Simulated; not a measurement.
# Simulated STM of Mo(100)-(2x1) missing row, part 2 of 3

Aim: Tersoff-Hamann images and vacuum spectra of Mo(100)-(2x1) missing row.

Plane-wave DFT, PBE, built-in PAW (the session's first sound run).

So far, work function, upper face (eV): step 2 (relaxing the slab) 3.75.

**3. Band densities for the images**

This step: plane-wave DFT, PBE, built-in PAW; Tersoff-Hamann images.

In the Tersoff-Hamann model the current follows the density of the states between the Fermi level and the bias, at the tip's place. That density is a faint tail, so the mesh is dense, empty bands are added and converged tightly, and narrow windows give the spectrum.

File input.yaml:

```yaml
crystal:
  lattice:
    - [6.3, 0.0, 0.0]
    - [0.0, 3.15, 0.0]
    - [0.0, 0.0, 23.3]
  atoms:
    - { symbol: Mo, position: [0.0, 0.0, 0.364806867] }
    - { symbol: Mo, position: [0.5, 0.0, 0.364806867] }
    - { symbol: Mo, position: [0.25, 0.5, 0.4324034335] }
    - { symbol: Mo, position: [0.75, 0.5, 0.4324034335] }
    - { symbol: Mo, position: [0.0, 0.0, 0.4997204874] }
    - { symbol: Mo, position: [0.5, 0.0, 0.5013723817] }
    - { symbol: Mo, position: [0.2445460072, 0.5, 0.5673967833] }
    - { symbol: Mo, position: [0.7554539928, 0.5, 0.5673967833] }
    - { symbol: Mo, position: [0.0, 0.0, 0.6242961898] }
kpoints:
  mp_grid: { grid: [10, 20, 1] }
hamiltonian:
  xc: pbe
scf:
  occupations: { method: fermi_dirac, width: 0.05 }
  convergence: { dr2_threshold: 1.0e-09 }
  n_extra_bands: 20
efield:
  axis: 3
  dipole_correction: true
  ramp_position: 0.97
  ramp_width: 0.06
output:
  band_densities:
    - { e_range: [-0.05, 0] }
    - { e_range: [-0.4, 0] }
    - { e_range: [-1.2, 0] }
    - { e_range: [0, 0.05] }
    - { e_range: [0, 0.4] }
    - { e_range: [0, 1.2] }
    - { e_range: [-2.0, -1.8] }
    - { e_range: [-1.8, -1.6] }
    - { e_range: [-1.6, -1.4] }
    - { e_range: [-1.4, -1.2] }
    - { e_range: [-1.2, -1.0] }
    - { e_range: [-1.0, -0.8] }
    - { e_range: [-0.8, -0.6] }
    - { e_range: [-0.6, -0.4] }
    - { e_range: [-0.4, -0.2] }
    - { e_range: [-0.2, 0.0] }
    - { e_range: [0.0, 0.2] }
    - { e_range: [0.2, 0.4] }
    - { e_range: [0.4, 0.6] }
    - { e_range: [0.6, 0.8] }
    - { e_range: [0.8, 1.0] }
    - { e_range: [1.0, 1.2] }
    - { e_range: [1.2, 1.4] }
    - { e_range: [1.4, 1.6] }
    - { e_range: [1.6, 1.8] }
    - { e_range: [1.8, 2.0] }
  band_residual_tolerance: 0.0001
  dos: { projected: true, e_range: [-5, 4] }
  write_potential: true
  write_density: true
  volumetric_format: npy
```

Command:

```sh
> dft run input.yaml --threads 4 --pin off --max-ram 6144MiB --backend cpu --events-out ev --progress --plain --runs-dir out
```

Numbers of over 12 decimals in the logs are rounded to 6 here.

Log:

```text
[...]
Crystal: 9 atoms, lattice volume = 462.388 Å³
Basis set: ecut = 420 eV, 9091 PW (Γ)
Bands: 83, of which v1, the nominal top of the filled ones, is band 63 counted from 1 (62 counted from 0)
Symmetry: 4 space group operations
[...]
k-points: 66 of 200
[...]
SCF iter   1: F=—  HF=-44595.791152 eV  |F-HF|=—  |Δ(HF+E_count)|=         —  Δρ=6.37e-3  dr2=8.69e-1  ethr=1.77e-3  p=0.041 e·Å  D=1.61e-2 V/Å  ΔV_dip=-0.38 eV  dr2_dipole=1.45e-1  V_vac-E_F(+/−)=3.72/4.10 eV  ⟨swp⟩=8.7  Hψ=25084  notcnv=0  defer=62
[...]
SCF iter  11: F=-44595.754300 eV  HF=-44595.754300 eV  |F-HF|=3.06e-10  |Δ(HF+E_count)|=   3.14e-9  Δρ=1.86e-7  dr2=4.53e-10  ethr=1.00e-12  p=0.018 e·Å  D=7.11e-3 V/Å  ΔV_dip=-0.17 eV  dr2_dipole=1.50e-13  V_vac-E_F(+/−)=3.73/3.90 eV  ⟨swp⟩=13.7  Hψ=20826  notcnv=0
SCF 1 converged in 11 iterations: F = -44595.754300 eV  dr2 = 4.53e-10
[...]
NSCF: frozen V_eff on 45 k-points
efield: sawtooth ramp at fractional position 0.9700 (kept from the solve that this one continues, or follows in the run), width 0.0600; the density the first Hamiltonian is built on has a dipole p = 0.018 e·Å; the dipole correction subtracts the counter field D = 7.11e-3 V/Å, which shifts the + side's vacuum level by -0.17 eV against the − side's; the planar-averaged density in the ramp window peaks in size at 4.2e-7 e/Å³
[...]
SCF converged after 11 iterations
Free energy (F): -44595.754300 eV
[...]
Internal energy: -44595.671598 eV  (E = F + TS)
E sigma→0 (E₀):  -44595.712949 eV
Entropy (-TS):   -0.082702 eV (-9.189 meV/atom)
Fermi energy:    3.799173 eV
Dipole field:    D = 0.007107 V/Å  (p = 0.018162 e·Å, saw-weighted, corrected)
Work function:   Φ+ = 3.7314 eV   Φ− = 3.8971 eV
[...]
--- Band table (eV; the first three rows and the last of 66) ---
  k-point 0: bands = [... 59 lower, 3.2343, 3.2566, 3.4036, 3.6264, 3.7303, 3.8313, 4.1669, 4.2306, ... 16 higher]
  k-point 1: bands = [... 59 lower, 3.2990, 3.3830, 3.3940, 3.7126, 3.7246, 3.8447, 4.0769, 4.1331, ... 16 higher]
  k-point 2: bands = [... 59 lower, 3.2952, 3.4234, 3.5428, 3.6756, 3.8054, 3.8226, 4.1203, 4.1316, ... 16 higher]
  k-point 65: bands = [... 59 lower, 3.1180, 3.5394, 3.5730, 4.0770, 4.0838, 4.5279, 4.5436, 4.7567, ... 16 higher]
--- Band densities, each state counted as filled ---
  window                                       electrons  max residual (eV)  cut levels
  e_range: [-0.05, 0]                           0.380000             3.2e-6           0
  e_range: [-0.4, 0]                            4.410000             3.2e-6           0
  e_range: [-1.2, 0]                           12.600000             3.2e-6           0
  e_range: [0, 0.05]                            0.570000             3.3e-6           0
  e_range: [0, 0.4]                             3.880000             1.3e-5           0
  e_range: [0, 1.2]                            12.830000             4.2e-5           0
  e_range: [-2, -1.8]                           2.310000             2.7e-6           0
  e_range: [-1.8, -1.6]                         2.280000             3.0e-6           0
  e_range: [-1.6, -1.4]                         2.100000             2.6e-6           0
  e_range: [-1.4, -1.2]                         2.110000             2.7e-6           0
  e_range: [-1.2, -1]                           2.160000             2.7e-6           0
  e_range: [-1, -0.8]                           1.850000             2.7e-6           0
  e_range: [-0.8, -0.6]                         1.970000             2.7e-6           0
  e_range: [-0.6, -0.4]                         2.210000             2.8e-6           0
  e_range: [-0.4, -0.2]                         2.320000             2.7e-6           0
  e_range: [-0.2, 0]                            2.090000             3.2e-6           0
  e_range: [0, 0.2]                             1.950000             8.0e-6           0
  e_range: [0.2, 0.4]                           1.930000             1.3e-5           0
  e_range: [0.4, 0.6]                           1.870000             2.5e-5           0
  e_range: [0.6, 0.8]                           2.410000             4.2e-5           0
  e_range: [0.8, 1]                             2.140000             3.4e-5           0
  e_range: [1, 1.2]                             2.530000             3.5e-5           0
  e_range: [1.2, 1.4]                           3.330000             3.4e-5           0
  e_range: [1.4, 1.6]                           4.000000             3.5e-5           0
  e_range: [1.6, 1.8]                           2.770000             2.5e-5           0
  e_range: [1.8, 2]                             2.610000             2.9e-5           0
```

Run time: 2.4 min. Hardware: 4 threads of Arm Neoverse V2, shared host; peak memory 2.8 GiB; 9.7 min of CPU time.

The column dr2 measures how far the density is from self-consistency, as an energy; F and HF (Harris–Foulkes) agree once it is small.

Numbers from this step:

```
energy at zero smearing        : -44595.7129 eV
work function, upper face      : 3.731 eV
work function, lower face      : 3.897 eV
dipole along the normal        : 0.01816 e·Å
decay constant at -0.05 V      : 1.004 Å⁻¹
decay constant at -0.4 V       : 1.031 Å⁻¹
decay constant at -1.2 V       : 1.073 Å⁻¹
decay constant at +0.05 V      : 1.007 Å⁻¹
decay constant at +0.4 V       : 0.9845 Å⁻¹
decay constant at +1.2 V       : 0.9047 Å⁻¹
step between the vacuum levels : -0.1656 eV
```

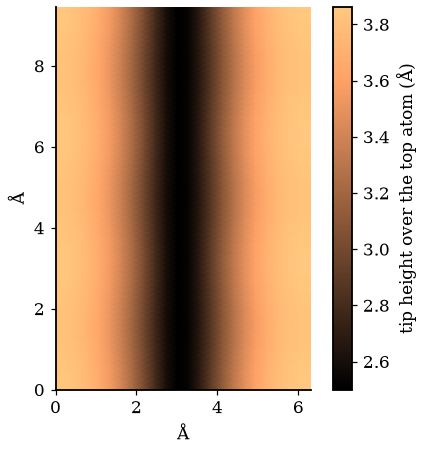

Tip height over the top atom over a1 and a2. Constant current at the density 7.784e-04 e/Å^3, sample bias +1.2 V. The cell is repeated, with its origin at the lower left corner.

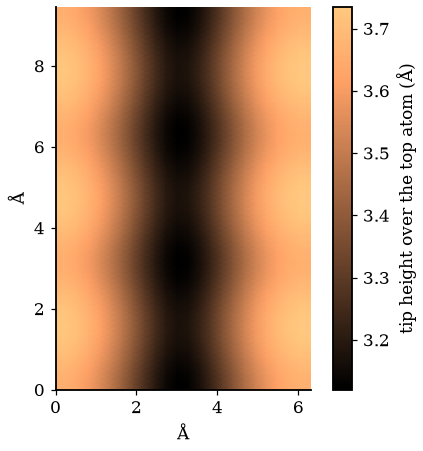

Tip height over the top atom over a1 and a2. Constant current at the density 5.747e-06 e/Å^3, sample bias -0.05 V. The cell is repeated, with its origin at the lower left corner.

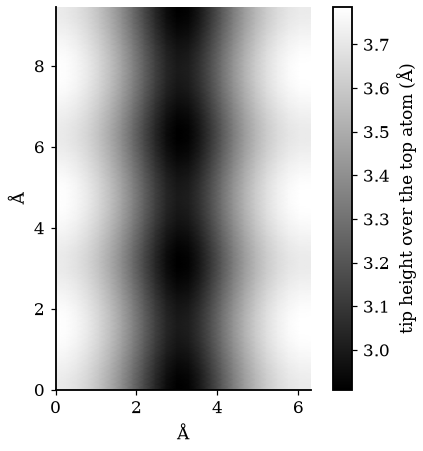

Tip height over the top atom over a1 and a2. Constant current at the density 6.150e-05 e/Å^3, sample bias -0.4 V. The cell is repeated, with its origin at the lower left corner.

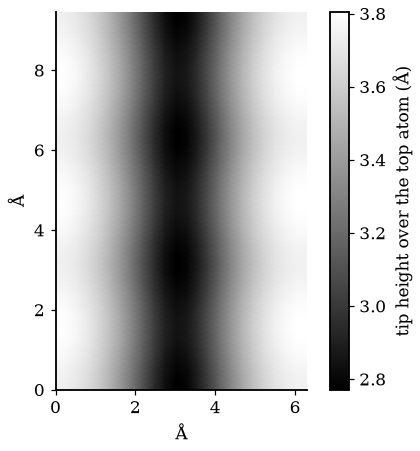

Tip height over the top atom over a1 and a2. Constant current at the density 1.505e-04 e/Å^3, sample bias -1.2 V. The cell is repeated, with its origin at the lower left corner.

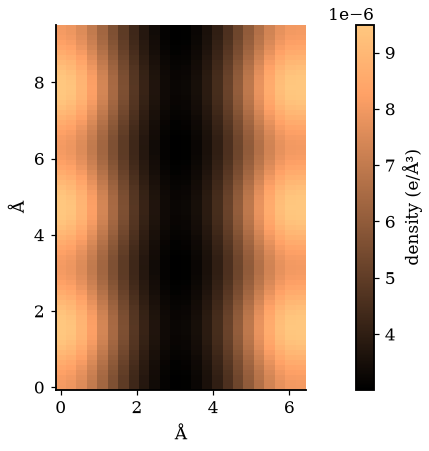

Density over a1 and a2. Constant height 3.5 Å over the top atom, sample bias -0.05 V. The cell is repeated, with its origin at the lower left corner.

Table of local density of states 4 A over the top atom by energy, zero at the Fermi level; values in e/(Å³ eV):

```
energy (eV)  mean over the cell  over Mo (atom 9)
      -1.90              4.7e-6            4.9e-6
      -1.70              5.6e-6            5.1e-6
      -1.50              4.1e-6            6.8e-6
      -1.30              1.3e-5            2.2e-5
      -1.10              2.3e-5            3.9e-5
      -0.90              2.3e-5            3.7e-5
      -0.70              3.8e-5            6.9e-5
      -0.50              6.4e-5            1.2e-4
      -0.30              6.9e-5            1.2e-4
      -0.10              4.1e-5            4.9e-5
      -0.03              4.2e-5            5.7e-5
       0.03              5.4e-5            7.2e-5
       0.10              4.8e-5            5.1e-5
       0.30              1.6e-4            2.5e-4
       0.50              1.9e-4            3.6e-4
       0.70              5.5e-4           0.00108
       0.90              3.1e-4            6.0e-4
       1.10              3.3e-4            6.3e-4
       1.30              2.9e-4            6.0e-4
       1.50              2.2e-4            4.5e-4
       1.70              3.2e-4            5.8e-4
       1.90              3.2e-4            5.5e-4
```

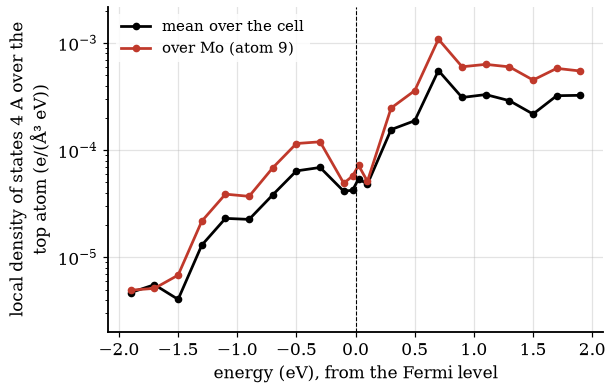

Local density of states 4 A over the top atom against energy.

States from -0.05 to 0 eV. Table of planar mean of the window's density by height over the top atom:

| height over the top atom (Å) | planar mean of the window's density (e/Å³) |
| --- | --- |
| 1.50 | 2.6e-4 |
| 1.75 | 1.6e-4 |
| 2.00 | 1.0e-4 |
| 2.25 | 6.4e-5 |
| 2.50 | 4.0e-5 |
| 2.75 | 2.5e-5 |
| 3.00 | 1.5e-5 |
| 3.25 | 9.4e-6 |
| 3.50 | 5.7e-6 |
| 3.75 | 3.5e-6 |
| 4.00 | 2.1e-6 |
| 4.25 | 1.3e-6 |
| 4.50 | 7.7e-7 |
| 4.75 | 4.6e-7 |
| 5.00 | 2.8e-7 |
| 5.25 | 1.6e-7 |
| 5.50 | 9.8e-8 |
| 5.75 | 5.9e-8 |
| 6.00 | 3.5e-8 |
| 6.25 | 2.1e-8 |
| 6.50 | 1.2e-8 |
| 6.75 | 7.5e-9 |
| 7.00 | 4.6e-9 |

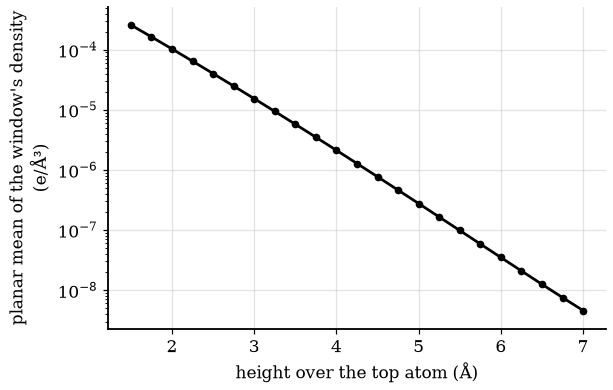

Planar mean of the window's density, plotted against height over the top atom.

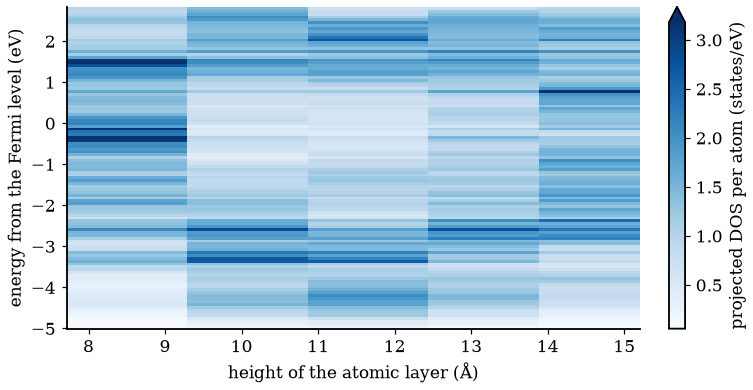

Projected DOS per atom over height of the atomic layer and energy from the Fermi level. Layers: Mo2 Mo2 Mo2 Mo2 Mo from below.

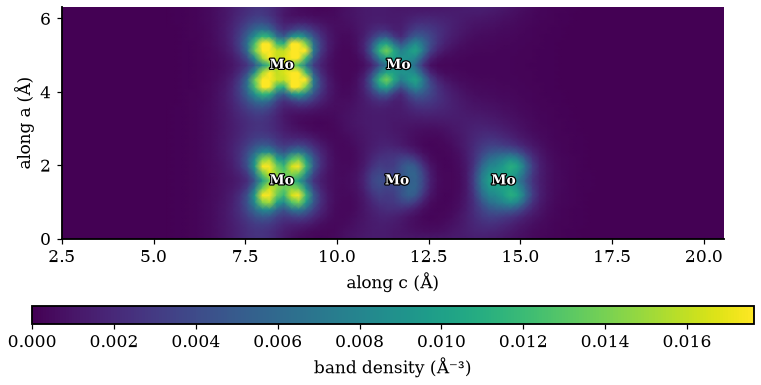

Band density in the ca plane at fractional y = 0.000, with atoms of Mo within 0.2 Å of it. The map starts off the cell's origin, so that atoms lie inside it. The far vacuum is left out of the map.

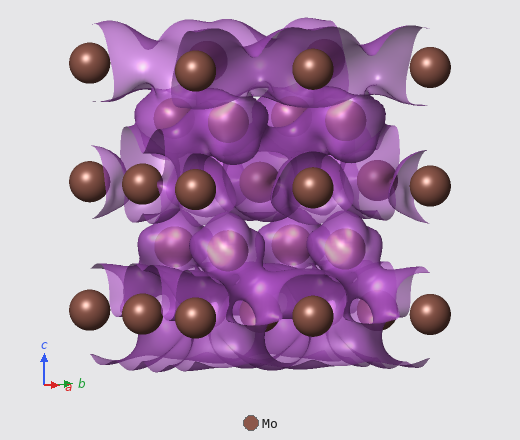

Surface of band density = 0.0017 Å⁻³, which holds about 70 % of the integral of its size. 1×2×1 cells are drawn.

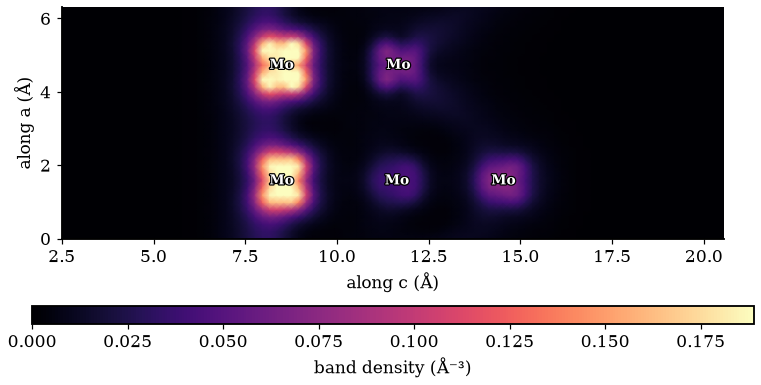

Band density in the ca plane at fractional y = 0.000, with atoms of Mo within 0.2 Å of it. The map starts off the cell's origin, so that atoms lie inside it. The far vacuum is left out of the map.

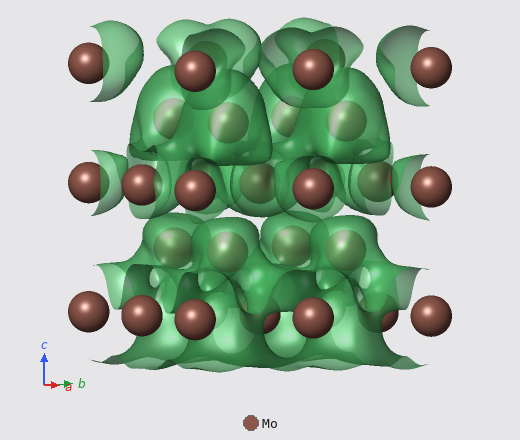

Surface of band density = 0.02 Å⁻³, which holds about 70 % of the integral of its size. 1×2×1 cells are drawn.

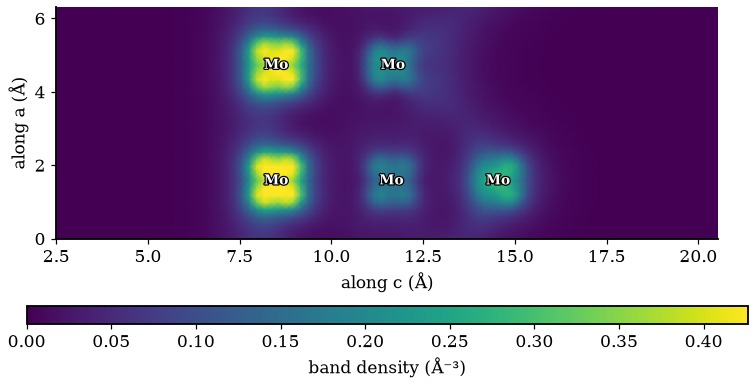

Band density in the ca plane at fractional y = 0.000, with atoms of Mo within 0.2 Å of it. The map starts off the cell's origin, so that atoms lie inside it. The far vacuum is left out of the map.

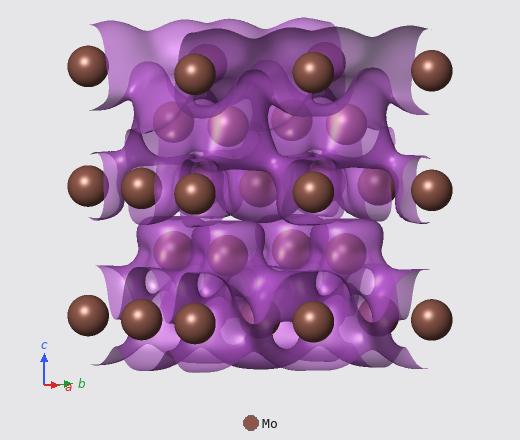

Surface of band density = 0.058 Å⁻³, which holds about 70 % of the integral of its size. 1×2×1 cells are drawn.

By hand: a state at energy E under a flat barrier decays with κ = 0.512 √(barrier in eV) Å⁻¹. For the window at +0.05 V the mean barrier is 3.73 − (+0.03) = 3.71 eV, so κ = 0.99 Å⁻¹ for states at the zone centre; the fit gives 1.01 Å⁻¹. It is larger, as for states with momentum along the surface, which decay faster.

Over the biases and setpoints the corrugation runs from 0.62 to 1.4 Å.

**4. The same run with other settings**

A run with a changed input: it repeats the earlier run that gave the images with kpoints.mp_grid.grid from [10, 20, 1] to [3, 5, 1]; its output block differs too.

input.yaml, the sections that differ from step 3:

```yaml
kpoints:
  mp_grid: { grid: [3, 5, 1] }
output:
  band_densities: [{ e_range: [-0.4, 0] }, { e_range: [0, 0.4] }]
  write_potential: true
  write_density: true
  volumetric_format: npy
# crystal, hamiltonian, scf, efield: as in step 3
```

Log:

```text
[...]
Crystal: 9 atoms, lattice volume = 462.388 Å³
Basis set: ecut = 420 eV, 9091 PW (Γ)
Bands: 83, of which v1, the nominal top of the filled ones, is band 63 counted from 1 (62 counted from 0)
Symmetry: 4 space group operations
[...]
k-points: 6 of 15
[...]
SCF iter   1: F=—  HF=-44595.760895 eV  |F-HF|=—  |Δ(HF+E_count)|=         —  Δρ=6.76e-3  dr2=1.02e0  ethr=1.77e-3  p=0.041 e·Å  D=1.61e-2 V/Å  ΔV_dip=-0.38 eV  dr2_dipole=2.07e-1  V_vac-E_F(+/−)=3.71/4.09 eV  ⟨swp⟩=8.8  Hψ=2334  notcnv=0  defer=6
[...]
SCF iter  12: F=-44595.714909 eV  HF=-44595.714909 eV  |F-HF|=8.00e-11  |Δ(HF+E_count)|=   1.35e-9  Δρ=1.42e-7  dr2=2.30e-10  ethr=1.00e-12  p=0.028 e·Å  D=1.11e-2 V/Å  ΔV_dip=-0.26 eV  dr2_dipole=2.07e-11  V_vac-E_F(+/−)=3.66/3.92 eV  ⟨swp⟩=12.3  Hψ=1531  notcnv=0
SCF 1 converged in 12 iterations: F = -44595.714909 eV  dr2 = 2.30e-10
[...]
SCF converged after 12 iterations
Free energy (F): -44595.714909 eV
[...]
Internal energy: -44595.623359 eV  (E = F + TS)
E sigma→0 (E₀):  -44595.669134 eV
Entropy (-TS):   -0.091550 eV (-10.172 meV/atom)
Fermi energy:    3.822592 eV
Dipole field:    D = 0.011140 V/Å  (p = 0.028466 e·Å, saw-weighted, corrected)
Work function:   Φ+ = 3.6610 eV   Φ− = 3.9206 eV
[...]
--- Band table (eV; the first three rows and the last of 6) ---
  k-point 0: bands = [... 59 lower, 3.2592, 3.2700, 3.4067, 3.6409, 3.7507, 3.8465, 4.1771, 4.2474, ... 16 higher]
  k-point 1: bands = [... 59 lower, 3.3305, 3.3534, 3.4766, 3.6760, 4.2049, 4.2474, 4.2609, 4.4433, ... 16 higher]
  k-point 2: bands = [... 59 lower, 3.4043, 3.6975, 3.7701, 3.8424, 4.4387, 4.5870, 5.0111, 5.1156, ... 16 higher]
  k-point 5: bands = [... 59 lower, 2.9983, 3.4446, 3.7602, 3.9513, 4.0095, 4.2411, 4.5961, 4.7987, ... 16 higher]
--- Band densities, each state counted as filled ---
  window                                       electrons  max residual (eV)  cut levels
  e_range: [-0.4, 0]                            4.000000             3.5e-6           0
  e_range: [0, 0.4]                             3.733333             2.5e-5           0
```

Elapsed: 8.4 s, on 4 threads; peak memory 1 GiB; 33 s of CPU time.

```
                                      quantity  this run  earlier run  difference
                work function, upper face (eV)     3.661        3.731      -0.070
                work function, lower face (eV)     3.921        3.897       0.024
                 dipole along the normal (e·Å)   0.02847      0.01816       0.010
                decay constant at -0.4 V (Å⁻¹)     1.130        1.031       0.100
corrugation at -0.4 V, setpoint from 3.5 Å (Å)    0.7792       0.8779      -0.099
                decay constant at +0.4 V (Å⁻¹)    0.9970       0.9845       0.012
corrugation at +0.4 V, setpoint from 3.5 Å (Å)    0.5769       0.6468      -0.070
```

What moves beyond 0.01 in its unit (for the dipole 0.5 % and 5e-5 e·Å, for corrugations under 0.1 Å a tenth of their size): dipole along the normal (+0.0103 e·Å), decay constant at -0.4 V (+0.0995 Å⁻¹), corrugation at -0.4 V, setpoint from 3.5 Å (-0.0987 Å), work function, upper face (-0.0704 eV) and corrugation at +0.4 V, setpoint from 3.5 Å (-0.0698 Å), among others.

The change shows in the results, which are not taken further.

[end of part 2 of 3]

[Logs are printed without paths, hosts, clocks, repeated set-up lines and the standing remarks that a program may print on its own settings, such as how far it seeks lower states.]

[Hosts, paths, dates, database ids (printed as entryN), source tags and the programs' standing remarks are cut or masked in the printed files.]
